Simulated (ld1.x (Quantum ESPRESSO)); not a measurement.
# A PAW potential for Ni, from input to tests

Do these settings give a usable potential? It is generated, then checked for transferability, scattering, ghosts and hardness.

The numbers are computed with ld1.x (Quantum ESPRESSO) 7.5 (PBEsol, scalar-relativistic, spin-unpolarised reference atom).

### Step 1. The design

The settings as typed:

- element: nickel (Ni, Z = 28)
- type: PAW
- frozen core: [Ne]
- valence charge: 18
- reference configuration: 3s2 3p6 3d8 4s2 4p0
- partial waves: 3s (bound): rcut 1.10, rcutus 1.25 bohr; 4s (bound): rcut 1.10, rcutus 1.25 bohr; 3p (bound): rcut 1.10, rcutus 1.35 bohr; 4p (bound, empty): rcut 1.10, rcutus 1.35 bohr; 3d (bound): rcut 1.10, rcutus 1.40 bohr; 3d channel at 0.35 Ry: rcut 1.10, rcutus 1.40 bohr
- local potential: all-electron potential smoothed inside 1.15 bohr (lloc = -1)
- core correction: not asked for
- augmentation charge: PSQ, inside the norm-conserving radii

### Step 2. The generation run

Ni.in reads:

```
 &input
   title='Ni', zed=28., rel=1, dft='PBESOL', iswitch=3,
   config='[Ar] 3d8 4s2 4p0',
   nld=3, rlderiv=1.55, eminld=-10.0, emaxld=5.0, deld=0.04
 /
 &inputp
   pseudotype=3, lpaw=.true., tm=.true., lloc=-1, rcloc=1.15,
   nlcc=.false.,
   which_augfun='PSQ', rmatch_augfun_nc=.true.,
   file_pseudopw='Ni.UPF', file_wfcaegen='ae.wfc', file_wfcncgen='nc.wfc', file_beta='beta', file_chi='chi', file_wfcusgen='us.wfc'
 /
6
3S  1  0   2.00   0.00  1.10  1.25  0.0
4S  2  0   2.00   0.00  1.10  1.25  0.0
3P  2  1   6.00   0.00  1.10  1.35  0.0
4P  3  1   0.00   0.00  1.10  1.35  0.0
3D  3  2   8.00   0.00  1.10  1.40  0.0
3D  3  2   0.00   0.35  1.10  1.40  0.0
 &test
   configts(1)='3s2 3p6 3d8 4s2 4p0'
 /
```

The run is started by

```
$ ld1.x < Ni.in > Ni.out
```

The output, Ni.out (without the banner and most projector matrices):

```text
     Program LD1 v.7.5
     --------------------------- All-electron run ----------------------------

     Ni
     scalar relativistic calculation

     atomic number is 28.00
     dft =PBESOL   lsd =0 sic =0 latt =0  beta=0.20 tr2=1.0E-14
     Exchange-correlation= PBESOL
                           (   1   4  10   8   0   0   0)
     mesh =1195 r(mesh) =  98.77016 a.u. xmin = -7.00 dx = 0.01250
     1 Ry =  13.60569312 eV, c = 137.03599908

     n l     nl                  e(Ry)          e(Ha)          e(eV)
     1 0     1S 1( 2.00)      -603.0081      -301.5041     -8204.3437
     2 0     2S 1( 2.00)       -72.0919       -36.0459      -980.8602
     2 1     2P 1( 6.00)       -62.0452       -31.0226      -844.1684
     3 0     3S 1( 2.00)        -8.1420        -4.0710      -110.7772
     3 1     3P 1( 6.00)        -5.2371        -2.6186       -71.2545
     3 2     3D 1( 8.00)        -0.6542        -0.3271        -8.9004
     4 0     4S 1( 2.00)        -0.4162        -0.2081        -5.6621
     4 1     4P 1( 0.00)        -0.0876        -0.0438        -1.1922

     final scf error:  5.1E-15 reached in  39 iterations

     Etot =   -3038.473244 Ry,   -1519.236622 Ha,  -41340.534517 eV

     Ekin =    3080.334450 Ry,    1540.167225 Ha,   41910.085242 eV
     Encl =   -7295.645835 Ry,   -3647.822917 Ha,  -99262.318363 eV
     Eh   =    1300.641018 Ry,     650.320509 Ha,   17696.122551 eV
     Exc  =    -123.802877 Ry,     -61.901438 Ha,   -1684.423945 eV

     normalization and overlap integrals

     s(1S/1S) =  1.000000  <r> =   0.0541  <r2> =    0.0039  r(max) =   0.0353
     s(2S/2S) =  1.000000  <r> =   0.2451  <r2> =    0.0709  r(max) =   0.2055
     s(2P/2P) =  1.000000  <r> =   0.2154  <r2> =    0.0570  r(max) =   0.1641
     s(3S/3S) =  1.000000  <r> =   0.7406  <r2> =    0.6339  r(max) =   0.6410
     s(3P/3P) =  1.000000  <r> =   0.7790  <r2> =    0.7171  r(max) =   0.6491
     s(3D/3D) =  1.000000  <r> =   1.0113  <r2> =    1.3894  r(max) =   0.6252
     s(4S/4S) =  1.000000  <r> =   2.7945  <r2> =    9.1358  r(max) =   2.2374
     s(4P/4P) =  1.000000  <r> =   4.3319  <r2> =   22.9842  r(max) =   3.1355

     ------------------------ End of All-electron run ------------------------

     --------------------- Generating PAW atomic setup --------------------

      Generating local potential from pseudized AE potential:
      Matching radius rcloc =   1.1500

      Local pseudo, rcloc= 1.153 Estimated cut-off energy=    18.71 Ry

      Computing core charge for PAW:

       r > 0.35 : true rho core
       r < 0.35 : rho core = a sin(br)/r    a=  64.77  b=   7.53

      Integrated core pseudo-charge :   4.09
      Wfc-us  3S rcutus= 1.243  Estimated cut-off energy=    35.11 Ry
      Wfc-us  4S rcutus= 1.243  Estimated cut-off energy=    71.75 Ry
      Wfc-us  3P rcutus= 1.340  Estimated cut-off energy=    47.20 Ry
      Wfc-us  4P rcutus= 1.340  Estimated cut-off energy=    88.75 Ry
      Wfc-us  3D rcutus= 1.409  Estimated cut-off energy=    58.56 Ry
      Wfc-us  3D rcutus= 1.409  Estimated cut-off energy=    73.73 Ry

     Required augmentation: PSQ   radius:    1.400000

     Q pseudized with Bessel functions
     Expected ecutrho=     336.1193 due to l1=  2   l2=  2

     Estimated PAW energy = -426.014901 Ryd

     The PAW screened D coefficients
     5.25932     3.21559     0.00000     0.00000     0.00000     0.00000
     3.21559     1.16044     0.00000     0.00000     0.00000     0.00000
     0.00000     0.00000    -3.04033     0.09527     0.00000     0.00000
     0.00000     0.00000     0.09527    -0.15864     0.00000     0.00000
     0.00000     0.00000     0.00000     0.00000    -1.61765    -0.86406
     0.00000     0.00000     0.00000     0.00000    -0.86406    -0.45395

     The PAW descreened D coefficients (US)
     1.25120    -2.55596     0.00000     0.00000     0.00000     0.00000
    -2.55596    -0.87719     0.00000     0.00000     0.00000     0.00000
     0.00000     0.00000     3.16251    -0.46274     0.00000     0.00000
     0.00000     0.00000    -0.46274    -1.06962     0.00000     0.00000
     0.00000     0.00000     0.00000     0.00000     5.62020     3.79007
     0.00000     0.00000     0.00000     0.00000     3.79007     2.52644

     ------------------- End of pseudopotential generation -------------------

     [... the all-electron block is printed once more ...]


     Computing logarithmic derivative in   1.54738
     Computing logarithmic derivative in   1.54738
     Computing the partial wave expansion
     R is outside the sphere for l=    0 j= 0.00
     R is outside the sphere for l=    0 j= 0.00
     R is outside the sphere for l=    1 j= 0.00
     R is outside the sphere for l=    1 j= 0.00
     R is outside the sphere for l=    2 j= 0.00
     R is outside the sphere for l=    2 j= 0.00

     ---------------------- Testing the pseudopotential ----------------------

     Ni
     scalar relativistic calculation

     atomic number is 28.00   valence charge is 18.00
     dft = SLA  PW   PSX  PSC   lsd =0 sic =0 latt =0  beta=0.20 tr2=1.0E-14
     mesh =1195 r(mesh) =  98.77016 xmin = -7.00 dx = 0.01250

     n l     nl             e AE (Ry)        e PS (Ry)    De AE-PS (Ry)
     1 0     3S   1( 2.00)       -8.14198       -8.14193       -0.00005
     2 1     3P   1( 6.00)       -5.23711       -5.23706       -0.00004
     3 2     3D   1( 8.00)       -0.65417       -0.65414       -0.00003
     2 0     4S   1( 2.00)       -0.41616       -0.41615       -0.00001
     3 1     4P   1( 0.00)       -0.08762       -0.08762       -0.00000

     eps = 8.0E-15  iter =  8

     Etot =   -3038.473244 Ry,   -1519.236622 Ha,  -41340.534517 eV
     Etotps =  -426.014889 Ry,    -213.007444 Ha,   -5796.227841 eV

     Ekin =     380.517733 Ry,     190.258866 Ha,    5177.207503 eV
     Encl =    -979.091876 Ry,    -489.545938 Ha,  -13321.223600 eV
     Ehrt =     296.362275 Ry,     148.181137 Ha,    4032.214160 eV
     Ecxc =    -123.803020 Ry,     -61.901510 Ha,   -1684.425904 eV

     ---------------------- End of pseudopotential test ----------------------
```

It took 2.2 s on 1 thread of Neoverse-V1, shared host. (Generation and the later configuration tests together.)

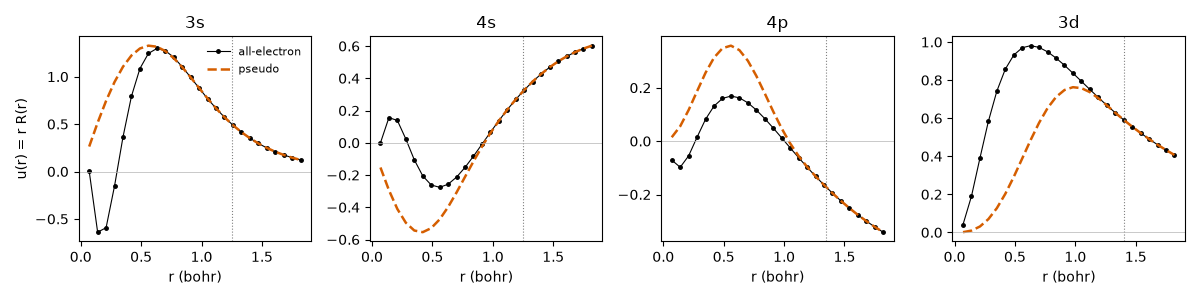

Bound waves of the atom and their pseudo partners (3s, 4s, 4p, 3d), with the matching radii dotted. The curves join 26 sampled radii, too few to resolve the innermost nodes.

### Step 3. Configuration tests

Ni.test.in reads:

```
 &input
   title='Ni', zed=28., rel=1, dft='PBESOL', iswitch=2,
   config='[Ar] 3d8 4s2 4p0'
 /
 &test
   file_pseudo='Ni.UPF', nconf=8,
   configts(1)='3s2 3p6 3d8 4s2 4p0',
   configts(2)='3s2 3p6 3d8 4s1 4p0',
   configts(3)='3s2 3p6 3d8 4s0 4p0',
   configts(4)='3s2 3p6 3d7 4s0 4p0',
   configts(5)='3s2 3p6 3d9 4s1 4p0',
   configts(6)='3s1 3p6 3d8 4s2 4p0',
   configts(7)='3s2 3p6 3d7 4s2 4p1',
   configts(8)='3s2 3p6 3d8 4s0 4p2'
 /
```

The run is started by

```
$ ld1.x < Ni.test.in > Ni.test.out
```

Ni.test.out, the pseudopotential blocks:

```text
     ---------------------- Testing the pseudopotential ----------------------

     Ni
     scalar relativistic calculation

     atomic number is 28.00   valence charge is 18.00
     dft =SLA  PW   PSX  PSC   lsd =0 sic =0 latt =0  beta=0.20 tr2=1.0E-14
     mesh =1195 r(mesh) =  98.77016 xmin = -7.00 dx = 0.01250

     n l     nl             e AE (Ry)        e PS (Ry)    De AE-PS (Ry)
     1 0     3S   1( 2.00)       -8.14198       -8.14193       -0.00005
     2 1     3P   1( 6.00)       -5.23711       -5.23706       -0.00004
     3 2     3D   1( 8.00)       -0.65417       -0.65414       -0.00003
     2 0     4S   1( 2.00)       -0.41616       -0.41615       -0.00001
     3 1     4P   1( 0.00)       -0.08762       -0.08762       -0.00000

     eps = 9.0E-15  iter =  9

     Etot =   -3038.473244 Ry,   -1519.236622 Ha,  -41340.534517 eV
     Etotps =  -426.014888 Ry,    -213.007444 Ha,   -5796.227830 eV

     Ekin =     380.517733 Ry,     190.258867 Ha,    5177.207506 eV
     Encl =    -979.091875 Ry,    -489.545937 Ha,  -13321.223589 eV
     Ehrt =     296.362274 Ry,     148.181137 Ha,    4032.214156 eV
     Ecxc =    -123.803020 Ry,     -61.901510 Ha,   -1684.425904 eV

     ---------------------- End of pseudopotential test ----------------------

     ---------------------- Testing the pseudopotential ----------------------

     Ni
     [...]
     n l     nl             e AE (Ry)        e PS (Ry)    De AE-PS (Ry)
     1 0     3S   1( 2.00)       -8.81180       -8.81174       -0.00006
     2 1     3P   1( 6.00)       -5.90798       -5.90795       -0.00002
     3 2     3D   1( 8.00)       -1.31961       -1.31958       -0.00004
     2 0     4S   1( 1.00)       -0.96845       -0.96846        0.00001
     3 1     4P   1( 0.00)       -0.55314       -0.55319        0.00005

     eps = 8.9E-15  iter = 11

     Etot =   -3037.787020 Ry,   -1518.893510 Ha,  -41331.197968 eV
     Etotps =  -425.328593 Ry,    -212.664296 Ha,   -5786.890308 eV
     dEtot_ae =       0.686224 Ry
     dEtot_ps =       0.686295 Ry,   Delta E=      -0.000072 Ry

     [...]
     ---------------------- End of pseudopotential test ----------------------

     ---------------------- Testing the pseudopotential ----------------------

     Ni
     [...]
     n l     nl             e AE (Ry)        e PS (Ry)    De AE-PS (Ry)
     1 0     3S   1( 2.00)       -9.58546       -9.58537       -0.00009
     2 1     3P   1( 6.00)       -6.68239       -6.68238       -0.00000
     3 2     3D   1( 8.00)       -2.08291       -2.08285       -0.00006
     2 0     4S   1( 0.00)       -1.57641       -1.57649        0.00008
     3 1     4P   1( 0.00)       -1.08772       -1.08815        0.00043

     eps = 6.8E-15  iter = 12

     Etot =   -3036.518386 Ry,   -1518.259193 Ha,  -41313.937317 eV
     Etotps =  -424.059794 Ry,    -212.029897 Ha,   -5769.627427 eV
     dEtot_ae =       1.954858 Ry
     dEtot_ps =       1.955094 Ry,   Delta E=      -0.000235 Ry

     [...]
     ---------------------- End of pseudopotential test ----------------------

     ---------------------- Testing the pseudopotential ----------------------

     Ni
     [...]
     n l     nl             e AE (Ry)        e PS (Ry)    De AE-PS (Ry)
     1 0     3S   1( 2.00)      -11.04312      -11.04323        0.00011
     2 1     3P   1( 6.00)       -8.12347       -8.12349        0.00002
     3 2     3D   1( 7.00)       -3.45662       -3.45662        0.00001
     2 0     4S   1( 0.00)       -2.43992       -2.43985       -0.00007
     3 1     4P   1( 0.00)       -1.84973       -1.85443        0.00470

     eps = 2.6E-15  iter = 16

     Etot =   -3033.766837 Ry,   -1516.883419 Ha,  -41276.500594 eV
     Etotps =  -421.308210 Ry,    -210.654105 Ha,   -5732.190221 eV
     dEtot_ae =       4.706407 Ry
     dEtot_ps =       4.706677 Ry,   Delta E=      -0.000271 Ry

     [...]
     ---------------------- End of pseudopotential test ----------------------

     ---------------------- Testing the pseudopotential ----------------------

     Ni
     [...]
     n l     nl             e AE (Ry)        e PS (Ry)    De AE-PS (Ry)
     1 0     3S   1( 2.00)       -7.77052       -7.77066        0.00014
     2 1     3P   1( 6.00)       -4.87533       -4.87566        0.00033
     3 2     3D   1( 9.00)       -0.34286       -0.34305        0.00018
     2 0     4S   1( 1.00)       -0.33024       -0.33025        0.00001
     3 1     4P   1( 0.00)       -0.05116       -0.05123        0.00007

     eps = 6.2E-15  iter = 25

     Etot =   -3038.591457 Ry,   -1519.295729 Ha,  -41342.142892 eV
     Etotps =  -426.133139 Ry,    -213.066569 Ha,   -5797.836717 eV
     dEtot_ae =      -0.118213 Ry
     dEtot_ps =      -0.118251 Ry,   Delta E=       0.000038 Ry

     [...]
     ---------------------- End of pseudopotential test ----------------------

     ---------------------- Testing the pseudopotential ----------------------

     Ni
     [...]
     n l     nl             e AE (Ry)        e PS (Ry)    De AE-PS (Ry)
     1 0     3S   1( 1.00)       -9.41915       -9.42014        0.00100
     2 1     3P   1( 6.00)       -6.49896       -6.49994        0.00098
     3 2     3D   1( 8.00)       -1.83955       -1.83982        0.00027
     2 0     4S   1( 2.00)       -1.11168       -1.11164       -0.00004
     3 1     4P   1( 0.00)       -0.64636       -0.64734        0.00098

     eps = 8.1E-15  iter = 20

     Etot =   -3029.718043 Ry,   -1514.859021 Ha,  -41221.413939 eV
     Etotps =  -417.257395 Ry,    -208.628698 Ha,   -5677.076076 eV
     dEtot_ae =       8.755201 Ry
     dEtot_ps =       8.757492 Ry,   Delta E=      -0.002291 Ry

     [...]
     ---------------------- End of pseudopotential test ----------------------

     ---------------------- Testing the pseudopotential ----------------------

     Ni
     [...]
     n l     nl             e AE (Ry)        e PS (Ry)    De AE-PS (Ry)
     1 0     3S   1( 2.00)       -8.75066       -8.74950       -0.00117
     2 1     3P   1( 6.00)       -5.83227       -5.83106       -0.00121
     3 2     3D   1( 7.00)       -1.19199       -1.19100       -0.00099
     2 0     4S   1( 2.00)       -0.59447       -0.59400       -0.00047
     3 1     4P   1( 1.00)       -0.19200       -0.19208        0.00008

     eps = 9.0E-15  iter = 15

     Etot =   -3037.695744 Ry,   -1518.847872 Ha,  -41329.956093 eV
     Etotps =  -425.237660 Ry,    -212.618830 Ha,   -5785.653106 eV
     dEtot_ae =       0.777500 Ry
     dEtot_ps =       0.777228 Ry,   Delta E=       0.000272 Ry

     [...]
     ---------------------- End of pseudopotential test ----------------------

     ---------------------- Testing the pseudopotential ----------------------

     Ni
     [...]
     n l     nl             e AE (Ry)        e PS (Ry)    De AE-PS (Ry)
     1 0     3S   1( 2.00)       -8.41185       -8.41098       -0.00087
     2 1     3P   1( 6.00)       -5.50764       -5.50698       -0.00066
     3 2     3D   1( 8.00)       -0.91605       -0.91545       -0.00060
     2 0     4S   1( 0.00)       -0.57760       -0.57735       -0.00025
     3 1     4P   1( 2.00)       -0.20744       -0.20740       -0.00004

     eps = 5.0E-15  iter = 14

     Etot =   -3037.771887 Ry,   -1518.885944 Ha,  -41330.992073 eV
     Etotps =  -425.313602 Ry,    -212.656801 Ha,   -5786.686345 eV
     dEtot_ae =       0.701357 Ry
     dEtot_ps =       0.701286 Ry,   Delta E=       0.000070 Ry

     [...]
     ---------------------- End of pseudopotential test ----------------------
```

The tests as a table, with energies relative to 3s2 3p6 3d8 4s2 4p0.

| valence configuration | charge | ΔE all-electron (eV) | error AE − PS (meV) |
| --- | --- | --- | --- |
| 3s2 3p6 3d8 4s1 4p0 | +1 | 9.337 | -1.0 |
| 3s2 3p6 3d8 4s0 4p0 | +2 | 26.597 | -3.2 |
| 3s2 3p6 3d7 4s0 4p0 | +3 | 64.034 | -3.7 |
| 3s2 3p6 3d9 4s1 4p0 | 0 | -1.608 | +0.5 |
| 3s1 3p6 3d8 4s2 4p0 | +1 | 119.121 | -31 |
| 3s2 3p6 3d7 4s2 4p1 | 0 | 10.578 | +3.7 |
| 3s2 3p6 3d8 4s0 4p2 | 0 | 9.542 | +1.0 |

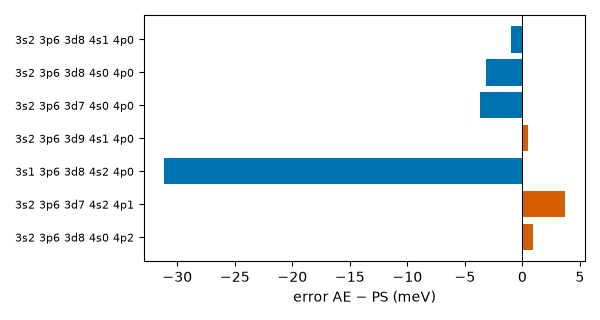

Error of the potential in each test configuration.

### Step 4. Does it scatter like the atom?

Taken from the files of the generation run. The phase is arctan(r·u′/u) with u = r·R, unwrapped, with energies in Ry. A pole is an energy at which the radial function vanishes at the test radius. The pseudo phase is shifted by a multiple of π to meet the all-electron one at the reference energy. Levels narrower than the energy grid can be missing from the poles. Left out: p, where the overlap operator is not positive , so their phases aren't trusted. The last column is the largest difference on the grid between −1 and +1 Ry.

```tsv
channel	radius (bohr)	reference (Ry)	poles AE	poles PS	window around the reference with phases within 0.05 rad (Ry)	largest difference near zero (rad)
s	1.55	-0.42	-7.82	-7.82	the whole range	0.000
d	1.55	-0.65	0.27	0.27	the whole range	0.000
```

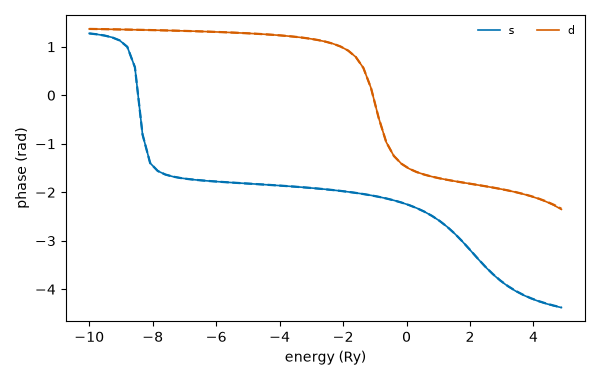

Phases by channel: all-electron solid, pseudo dashed.

### Step 5. Cutoff and ghost test in a Bessel basis

A separate test, outside the generator: the pseudo-atom's Hamiltonian at the reference potential is diagonalised in spherical Bessel functions j_l(qr) that vanish at 20 bohr, with q² up to the cutoff.

No cutoffs are read. The overlap operator is not positive in p (lowest eigenvalue -0.044), so the test is not defined there. The ghost test is not conclusive.

### Step 6. Results

| quantity | value |
| --- | --- |
| cutoffs | not determined |
| bound ghosts | not determined |
| largest test error (AE − PS) | -31 meV, for 3s1 3p6 3d8 4s2 4p0 |
| largest phase difference near zero energy, channels read | 0.000 rad |
| lowest eigenvalue of the overlap (Bessel basis) | -0.044 (p) |
| density cutoff estimated by the generator | 336 Ry |

In words: The overlap operator is not positive definite in p, so a plane-wave run would break down once the basis is large enough. By total energies transferability is fair: the largest error is 31 meV on 119.1 eV, for 3s1 3p6 3d8 4s2 4p0. That test lies far up in energy; among those under 40 eV, nearer to bonding, the largest error is 3.7 meV. No cutoffs are read. Ghosts could not be judged. Near zero energy the phases of the channels with partial waves that could be evaluated agree within 0.001 rad. All of this concerns the isolated atom, not yet a solid.
